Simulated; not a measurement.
# States across Mg/AlN/Mg

The density of states of Mg/AlN/Mg, layer by layer along the current (PBE). Dotted lines bound the barrier, the dashed one is the Fermi level; the scale's end colour stands for higher values too. The parts are Mg hcp (0001), AlN wurtzite (0001) and Mg hcp (0001). To fit on one net, parts of the stack are strained in the plane by up to 1.0 %. The stack stands between vacuum, so its outermost layers are free surfaces.

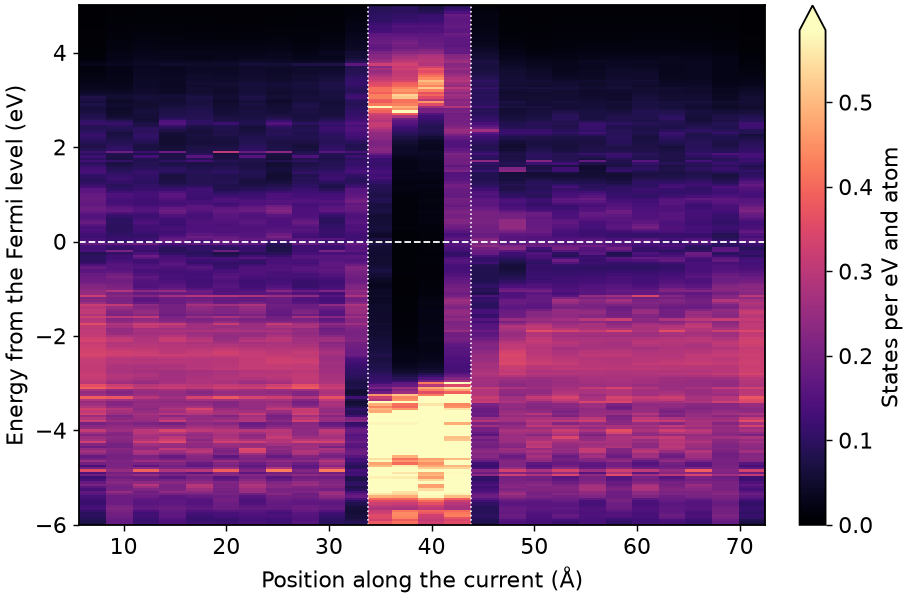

Within 0.15 eV of the Fermi level the layers inside the left electrode have about 0.15 states per eV and atom and those inside the right one 0.10 to 0.17; the barrier's first layer has 0.062 (Al/N), its last one 0.15 (Al/N), and those between them 0.0083 to 0.013. States of a metal reach a little way into an insulator beside it; here few of them are left in the middle.

Unless a measurement is named, the values are calculated.

Cost of the run (SCF, transmission and DOS, PBE, Mg11Al2N2, 30 atoms, k-mesh 12×12×1, cutoff 420 eV): 89 s of wall time on 4 threads of Intel Xeon Platinum 8488C (Sapphire Rapids), shared host.
